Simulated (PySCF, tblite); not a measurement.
# C4H5N: Lewis adducts, NMR shifts, part 2 of 4

tblite 0.8.0 and PySCF 2.14.0. Atoms count from 0.

## Step 9: Geometry optimisation with GFN2-xTB

This step treats C4H6N−, `C#CC[N-]C`.

Job settings and geometry (Å):

```
{"job": {"kind": "relax", "xc": "GFN2-xTB", "basis": "xTB"}, "charge": -1, "multiplicity": 1}
C      2.356000    -0.312900    -1.022500
C      1.295000    -0.435000    -0.403100
C      0.089400    -0.591500     0.403000
N     -1.105100    -0.116200    -0.374400
C     -1.774700     0.826600     0.162000
H      3.240300    -0.194200    -1.596100
H      0.192100    -0.044700     1.368900
H     -0.067400    -1.653300     0.642600
H     -2.661200     1.195400    -0.382400
H     -1.517000     1.333000     1.120600
H     -1.064300     1.488600    -0.373000
```

What it wrote:

```text
step      E/eV     max force
  0    -393.70762   14.037
  1    -395.44905    5.065
  2    -395.68446    7.727
  3    -396.40003    2.506
  4    -396.74806    2.087
  5    -396.82144    0.747
  6    -396.87015    0.607
  7    -396.88334    0.393
  8    -396.89058    0.203
  9    -396.89421    0.223
 10    -396.90084    0.294
 11    -396.90362    0.209
 12    -396.90587    0.144
 13    -396.90773    0.189
 14    -396.91063    0.259
 15    -396.91441    0.270
 16    -396.91959    0.240
 17    -396.92576    0.227
 18    -396.93128    0.204
 19    -396.93510    0.179
 20    -396.93843    0.182
 21    -396.94095    0.132
 22    -396.94240    0.096
 23    -396.94375    0.109
 24    -396.94551    0.133
 25    -396.94777    0.145
 26    -396.95049    0.161
 27    -396.95336    0.150
 28    -396.95618    0.162
 29    -396.95955    0.174
 30    -396.96383    0.187
 31    -396.96811    0.215
 32    -396.97192    0.230
 33    -396.97503    0.201
 34    -396.97744    0.168
 35    -396.97982    0.170
 36    -396.98274    0.130
 37    -396.98616    0.163
 38    -396.98833    0.162
 39    -396.99013    0.141
 40    -396.99183    0.109
 41    -396.99313    0.116
 42    -396.99417    0.125
 43    -396.99487    0.063
 44    -396.99549    0.063
 45    -396.99586    0.060
 46    -396.99629    0.057
 47    -396.99672    0.056
 48    -396.99719    0.080
 49    -396.99759    0.080
 50    -396.99789    0.050
 51    -396.99810    0.035
 52    -396.99828    0.048
 53    -396.99842    0.046
 54    -396.99850    0.023
 55    -396.99854    0.018
 56    -396.99858    0.029
 57    -396.99863    0.047
 58    -396.99871    0.047
 59    -396.99878    0.030
 60    -396.99884    0.021
 61    -396.99889    0.029
 62    -396.99896    0.058
 63    -396.99908    0.067
 64    -396.99923    0.065
 65    -396.99936    0.040
 66    -396.99943    0.029
 67    -396.99950    0.032
 68    -396.99961    0.036
 69    -396.99974    0.036
 70    -396.99985    0.028
 71    -396.99991    0.031
 72    -396.99996    0.040
 73    -397.00000    0.031
 74    -397.00005    0.016
 75    -397.00008    0.013
 76    -397.00010    0.020
 77    -397.00013    0.032
 78    -397.00016    0.028
 79    -397.00020    0.026
 80    -397.00023    0.009
```

The steps of the relaxation: (not every step is listed)

```csv
step,energy from step 0 (eV),largest force (eV/Å)
0,0.0000,14.0369
1,-1.7414,5.0645
2,-1.9768,7.7273
3,-2.6924,2.5059
4,-3.0404,2.0866
5,-3.1138,0.7465
6,-3.1625,0.6071
7,-3.1757,0.3932
8,-3.1830,0.2030
14,-3.2030,0.2594
20,-3.2308,0.1820
26,-3.2429,0.1612
32,-3.2643,0.2295
38,-3.2807,0.1622
44,-3.2879,0.0630
50,-3.2903,0.0503
56,-3.2910,0.0291
62,-3.2913,0.0575
68,-3.2920,0.0356
74,-3.2924,0.0164
75,-3.2925,0.0133
76,-3.2925,0.0201
77,-3.2925,0.0318
78,-3.2925,0.0278
79,-3.2926,0.0258
80,-3.2926,0.0092
```

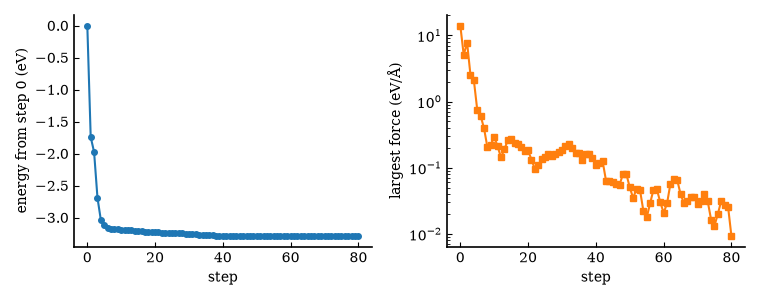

Energy and force, step by step.

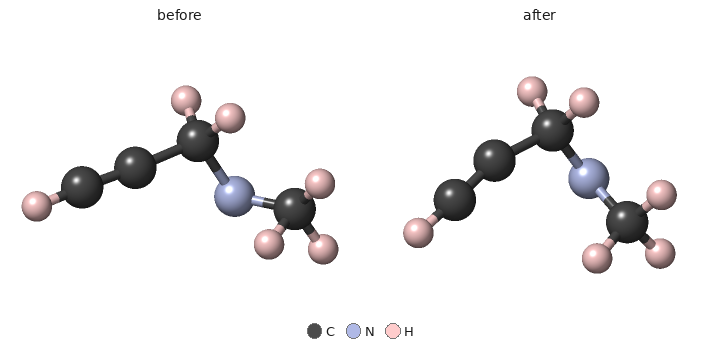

Before and after, at one scale.

Distances of close pairs at the start and the end, largest changes first:

```
  bond  before (Å)  after (Å)  change (Å)
 N3–C4       1.275      1.407      +0.132
 C2–N3       1.502      1.402      -0.101
 C2–H6       1.115      1.145      +0.030
 C0–C1       1.235      1.206      -0.029
 C1–C2       1.459      1.485      +0.026
 C4–H9       1.114      1.138      +0.024
C4–H10       1.109      1.129      +0.021
 C2–H7       1.100      1.105      +0.005
```

The next job starts from the end point, and lists it.

## Step 10: Infrared spectrum with GFN2-xTB

Job settings and geometry (Å):

```
{"job": {"kind": "ir", "xc": "GFN2-xTB", "basis": "xTB"}, "charge": -1, "multiplicity": 1}
C      1.981650    -0.020345    -0.989746
C      1.207822    -0.468211    -0.180746
C     -0.024595    -0.810497     0.574051
N     -1.194383    -0.434971    -0.100926
C     -1.383351     0.959173    -0.099924
H      2.680150     0.330703    -1.698847
H      0.104030    -0.333375     1.606881
H     -0.030430    -1.905538     0.723642
H     -2.379520     1.186479    -0.506100
H     -1.331917     1.437530     0.931600
H     -0.646324     1.554976    -0.714312
```

What it wrote:

```text
mode    cm-1     km/mol
  1      87.0      0.96
  2     166.3     13.15
  3     242.4     14.10
  4     268.5     20.66
  5     378.5      5.14
  6     448.9     37.61
  7     576.9     49.79
  8     586.1     13.67
  9     844.2     45.21
 10     946.6     71.18
 11     977.1     29.56
 12    1091.0     38.35
 13    1116.5    315.15
 14    1142.2     22.85
 15    1251.7     16.53
 16    1302.9     38.75
 17    1419.5     61.51
 18    1426.9     81.38
 19    1479.2     18.49
 20    1533.0     18.60
 21    2179.3    140.18
 22    2236.3    200.13
 23    2310.6    705.03
 24    2478.6    395.94
 25    2773.6    244.66
 26    2862.1    240.55
 27    3275.3     57.70
ZPE 211.747  H(298)-E 230.960  G(298)-E 135.351 kJ/mol  S 320.68 J/(mol K)
```

Which atoms move in the most intense modes:

| cm⁻¹ | km/mol | atoms |
| --- | --- | --- |
| 1116 | 315.1 | N3 48 %, C4 22 %, C2 21 % |
| 1427 | 81.4 | H8 27 %, H9 26 %, H10 20 % |
| 2179 | 140.2 | C1 50 %, C0 32 % |
| 2236 | 200.1 | H6 74 %, H9 10 % |
| 2311 | 705.0 | H9 57 %, H10 25 %, H6 10 % |
| 2479 | 395.9 | H10 68 %, H9 27 % |
| 2774 | 244.7 | H7 94 % |
| 2862 | 240.6 | H8 93 % |

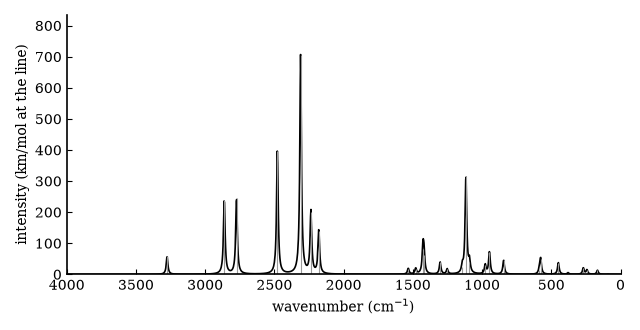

The infrared spectrum from these modes, unscaled. Lines are broadened to a width of 14 cm⁻¹ (Lorentzian).

## Step 11: Relaxing the molecule at BP86-D3(BJ)/def2-SVP

This step treats C₄H₆N−, `C#CC[N-]C`.

Settings changed since step 10:

```diff
@@ -1,2 +1,2 @@
-{"job": {"kind": "ir", "xc": "GFN2-xTB", "basis": "xTB"}, "charge": -1, "multiplicity": 1}
+{"job": {"xc": "BP86", "basis": "def2-SVP", "d3": "d3bj", "grid": 1, "kind": "geom"}, "charge": -1, "multiplicity": 1}
 C      1.981650    -0.020345    -0.989746
```

What it wrote:

```text
step   0  E = -210.50989866  max force = 0.031777
step   1  E = -210.51504370  max force = 0.005109
step   2  E = -210.51518322  max force = 0.000964
step   3  E = -210.51520816  max force = 0.000711
step   4  E = -210.51521947  max force = 0.000212
optimisation converged
```

Wall time 32 s (1 thread of Arm Neoverse N1, shared host); peak memory 0.38 GiB.

Along the way:

```csv
step,energy from step 0 (eV),largest force component (eV/Å)
0,0.0000,1.6340
1,-0.1400,0.2627
2,-0.1438,0.0496
3,-0.1445,0.0366
4,-0.1448,0.0109
```

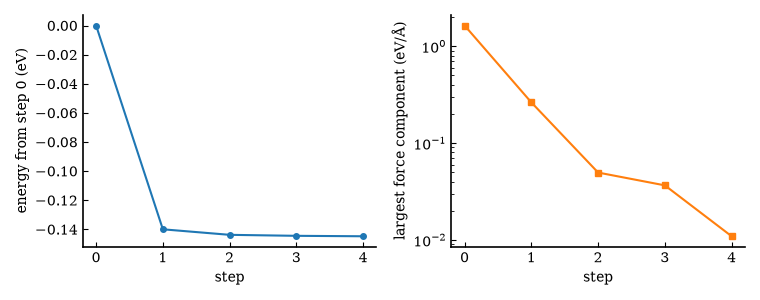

Energy and force, step by step.

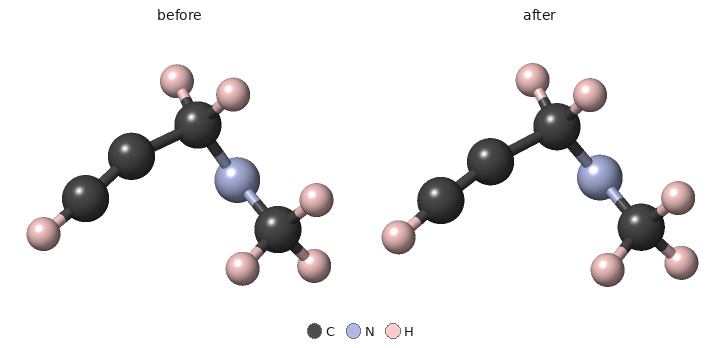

Before and after, at one scale.

Close pairs (by a distance rule), those that changed most:

```
  bond  before (Å)  after (Å)  change (Å)
 C0–C1       1.206      1.236      +0.030
 C1–C2       1.485      1.514      +0.029
 C0–H5       1.055      1.081      +0.025
 C4–H8       1.100      1.123      +0.023
 C4–H9       1.138      1.160      +0.022
 C2–H7       1.105      1.125      +0.020
C4–H10       1.129      1.149      +0.019
 C2–H6       1.145      1.163      +0.018
```

The final coordinates are the input of the step that follows.

```csv
at the end point,value
point group (found at 0.08 Å tolerance),C1
"rotational constants (GHz, main isotopes)","11.229, 3.339, 2.802"
```

## Step 12: Harmonic vibrations (C₄H₆N−): BP86-D3(BJ)/def2-SVP

Job settings and geometry (Å):

```
{"job": {"xc": "BP86", "basis": "def2-SVP", "d3": "d3bj", "grid": 2, "kind": "hessian"}, "charge": -1, "multiplicity": 1}
C      2.072775    -0.002961    -1.036540
C      1.206335    -0.418222    -0.259454
C     -0.018787    -0.805828     0.541812
N     -1.251659    -0.483838    -0.062298
C     -1.453706     0.915569    -0.058048
H      2.782731     0.376237    -1.757883
H      0.167159    -0.329189     1.586465
H      0.069867    -1.911904     0.725602
H     -2.486562     1.178955    -0.410789
H     -1.344421     1.426637     0.977778
H     -0.756069     1.555883    -0.708729
```

What it wrote:

```text
coarse grid: 9128 points
cycle   1  E = -210.3007025761  dE =  3.416e-01  |g| = 7.597e-01  |ddm| = 3.583e+00
cycle   2  E = -207.1078011082  dE =  3.193e+00  |g| = 2.797e+00  |ddm| = 2.102e+01
cycle   3  E = -210.3823921791  dE = -3.275e+00  |g| = 5.294e-01  |ddm| = 2.066e+01
cycle   4  E = -210.4275980200  dE = -4.521e-02  |g| = 4.292e-01  |ddm| = 9.905e-01
cycle   5  E = -210.4612511154  dE = -3.365e-02  |g| = 2.337e-01  |ddm| = 5.343e-01
cycle   6  E = -210.4754978933  dE = -1.425e-02  |g| = 3.768e-02  |ddm| = 3.294e-01
cycle   7  E = -210.4759153063  dE = -4.174e-04  |g| = 9.202e-03  |ddm| = 5.933e-02
cycle   8  E = -210.4759371021  dE = -2.180e-05  |g| = 3.305e-03  |ddm| = 1.503e-02
cycle   9  E = -210.4759389162  dE = -1.814e-06  |g| = 4.137e-04  |ddm| = 4.725e-03
final grid: 88056 points
cycle  10  E = -210.5152469295  dE = -2.048e-05  |g| = 2.441e-03  |ddm| = 3.658e-02
cycle  11  E = -210.5152391310  dE =  7.798e-06  |g| = 5.722e-03  |ddm| = 1.522e-02
cycle  12  E = -210.5152480851  dE = -8.954e-06  |g| = 1.378e-03  |ddm| = 1.210e-02
cycle  13  E = -210.5152485112  dE = -4.261e-07  |g| = 3.845e-04  |ddm| = 1.817e-03
cycle  14  E = -210.5152485594  dE = -4.814e-08  |g| = 2.524e-04  |ddm| = 7.012e-04
cycle  15  E = -210.5152485757  dE = -1.632e-08  |g| = 3.264e-05  |ddm| = 2.927e-04
cycle  16  E = -210.5152485759  dE = -2.470e-10  |g| = 9.496e-06  |ddm| = 5.717e-05
cycle  17  E = -210.5152485760  dE = -2.632e-11  |g| = 2.741e-06  |ddm| = 1.972e-05
converged SCF energy = -210.5152485760

mode    cm-1
  1     101.3
  2     200.9
  3     281.2
  4     325.2
  5     382.8
  6     472.3
  7     505.3
  8     550.4
  9     794.6
 10     954.0
 11     961.7
 12    1088.4
 13    1114.1
 14    1196.0
 15    1220.7
 16    1289.2
 17    1317.0
 18    1343.1
 19    1383.5
 20    1416.2
 21    2041.4
 22    2369.0
 23    2429.4
 24    2549.6
 25    2806.6
 26    2846.2
 27    3377.3
ZPE 211.245  H(298)-E 230.095  G(298)-E 135.388 kJ/mol  S 317.65 J/(mol K)
```

Run time: 2.5 min. Hardware: 1 thread of Arm Neoverse N1, shared host; peak memory 1.5 GiB.

Zero-point energy 211.25 kJ/mol (xTB gave 211.75).

## Step 13: Single point (C₄H₆N−): wB97X-D3(BJ)/ma-def2-SVP

Geometry: BP86-D3(BJ)/def2-SVP.

Settings changed since step 12:

```diff
@@ -1,2 +1,2 @@
-{"job": {"xc": "BP86", "basis": "def2-SVP", "d3": "d3bj", "grid": 2, "kind": "hessian"}, "charge": -1, "multiplicity": 1}
+{"job": {"kind": "sp", "xc": "wB97X", "basis": "ma-def2-SVP", "d3": "d3bj", "grid": 2}, "charge": -1, "multiplicity": 1}
 C      2.072775    -0.002961    -1.036540
```

What it wrote:

```text
coarse grid: 9128 points
cycle   1  E = -210.4933753296  dE =  4.175e-01  |g| = 5.921e-01  |ddm| = 4.144e+00
cycle   2  E = -210.4786759852  dE =  1.470e-02  |g| = 7.019e-01  |ddm| = 3.253e+01
cycle   3  E = -210.5923541687  dE = -1.137e-01  |g| = 6.075e-02  |ddm| = 2.508e+01
cycle   4  E = -210.5933402874  dE = -9.861e-04  |g| = 2.583e-02  |ddm| = 3.017e-01
cycle   5  E = -210.5935370254  dE = -1.967e-04  |g| = 9.607e-03  |ddm| = 4.671e-01
cycle   6  E = -210.5935631865  dE = -2.616e-05  |g| = 4.168e-03  |ddm| = 1.308e-01
cycle   7  E = -210.5935694884  dE = -6.302e-06  |g| = 8.196e-04  |ddm| = 8.605e-02
final grid: 88056 points
cycle   8  E = -210.6149457897  dE = -8.193e-06  |g| = 1.224e-03  |ddm| = 3.925e-02
cycle   9  E = -210.6149460655  dE = -2.758e-07  |g| = 1.048e-03  |ddm| = 4.518e-02
cycle  10  E = -210.6149463469  dE = -2.814e-07  |g| = 2.761e-04  |ddm| = 3.262e-03
cycle  11  E = -210.6149463779  dE = -3.095e-08  |g| = 1.298e-04  |ddm| = 9.899e-03
cycle  12  E = -210.6149463867  dE = -8.811e-09  |g| = 3.409e-05  |ddm| = 4.661e-03
converged SCF energy = -210.6149463867
```

It took 7 s on 1 thread of Arm Neoverse N1, shared host; peak memory 0.56 GiB.

## Step 14: Single point (C₄H₆N−): wB97X-D3(BJ)/ma-def2-SVP in dichloromethane

Geometry: BP86-D3(BJ)/def2-SVP.

Settings changed since step 13:

```diff
@@ -1,2 +1,2 @@
-{"job": {"kind": "sp", "xc": "wB97X", "basis": "ma-def2-SVP", "d3": "d3bj", "grid": 2}, "charge": -1, "multiplicity": 1}
+{"job": {"kind": "sp", "xc": "wB97X", "basis": "ma-def2-SVP", "d3": "d3bj", "grid": 2, "solvent": "dichloromethane"}, "charge": -1, "multiplicity": 1}
 C      2.072775    -0.002961    -1.036540
```

What it wrote:

```text
final grid: 88056 points
cycle   1  E = -210.7048083658  dE = -3.493e-03  |g| = 5.343e-02  |ddm| = 4.593e+00
cycle   2  E = -210.7050617042  dE = -2.533e-04  |g| = 5.520e-02  |ddm| = 5.237e-01
cycle   3  E = -210.7058209910  dE = -7.593e-04  |g| = 7.499e-03  |ddm| = 2.298e-01
cycle   4  E = -210.7058758799  dE = -5.489e-05  |g| = 3.594e-03  |ddm| = 1.518e-01
cycle   5  E = -210.7058853946  dE = -9.515e-06  |g| = 1.459e-03  |ddm| = 3.876e-02
cycle   6  E = -210.7058866836  dE = -1.289e-06  |g| = 5.317e-04  |ddm| = 1.472e-02
cycle   7  E = -210.7058869274  dE = -2.438e-07  |g| = 1.507e-04  |ddm| = 1.344e-02
cycle   8  E = -210.7058869569  dE = -2.953e-08  |g| = 5.940e-05  |ddm| = 3.970e-03
cycle   9  E = -210.7058869607  dE = -3.784e-09  |g| = 2.123e-05  |ddm| = 7.903e-04
converged SCF energy = -210.7058869607
```

It took 8.6 s on 1 thread of Arm Neoverse N1, shared host; peak memory 0.63 GiB.

## Step 15: Single point (C4H5N): wB97X-D3(BJ)/ma-def2-SVP in dichloromethane

Geometry: BP86-D3(BJ)/def2-SVP.

Job settings and geometry (Å):

```
{"job": {"kind": "sp", "xc": "wB97X", "basis": "ma-def2-SVP", "d3": "d3bj", "grid": 2, "solvent": "dichloromethane"}, "charge": 0, "multiplicity": 1}
C      2.339775    -0.306779    -1.017176
C      1.305753    -0.443626    -0.380099
C      0.071988    -0.583914     0.399846
N     -1.102573    -0.130820    -0.353763
C     -1.771508     0.830420     0.150633
H      3.251280    -0.192441    -1.587331
H      0.191657    -0.050495     1.379930
H     -0.078821    -1.662298     0.637529
H     -2.670220     1.202266    -0.381192
H     -1.507662     1.335689     1.115287
```

What it wrote:

```text
final grid: 82688 points
cycle   1  E = -210.0249514210  dE = -1.088e-03  |g| = 2.663e-02  |ddm| = 3.068e-01
cycle   2  E = -210.0250212312  dE = -6.981e-05  |g| = 2.660e-02  |ddm| = 1.051e-01
cycle   3  E = -210.0251797335  dE = -1.585e-04  |g| = 4.143e-03  |ddm| = 2.912e-02
cycle   4  E = -210.0251894211  dE = -9.688e-06  |g| = 1.545e-03  |ddm| = 2.696e-02
cycle   5  E = -210.0251907313  dE = -1.310e-06  |g| = 6.857e-04  |ddm| = 9.431e-03
cycle   6  E = -210.0251908849  dE = -1.536e-07  |g| = 2.052e-04  |ddm| = 1.525e-03
cycle   7  E = -210.0251909038  dE = -1.887e-08  |g| = 4.794e-05  |ddm| = 7.419e-04
cycle   8  E = -210.0251909051  dE = -1.336e-09  |g| = 1.516e-05  |ddm| = 2.700e-04
converged SCF energy = -210.0251909051
```

It took 6.4 s on 1 thread of Arm Neoverse N1, shared host; peak memory 0.6 GiB.

[end of part 2 of 4]
